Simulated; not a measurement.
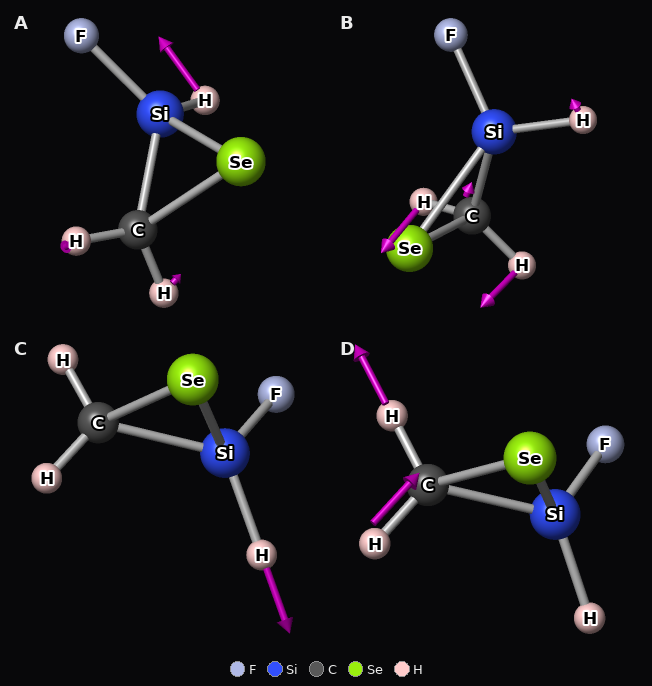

4 normal modes of one molecule or complex, as arrows. Harmonic vibrations computed with RKS PBE0-D4/def2-TZVP at a stationary point of the same level.

Question: Match the panels to the wavenumbers 826 cm⁻¹, 998 cm⁻¹, 2289 cm⁻¹, 3225 cm⁻¹.

Answer: A: 826 cm⁻¹, angle bending
B: 998 cm⁻¹
C: 2289 cm⁻¹, Si–H stretching
D: 3225 cm⁻¹, out-of-phase stretching of 2 C–H bonds

Run time: the PBE0-D4/def2-TZVP vibrational analysis behind this (7 atoms in its input) took 2.2 min of wall time on 2 threads of Arm Neoverse V1. The host was shared with other jobs. The program was a development build.
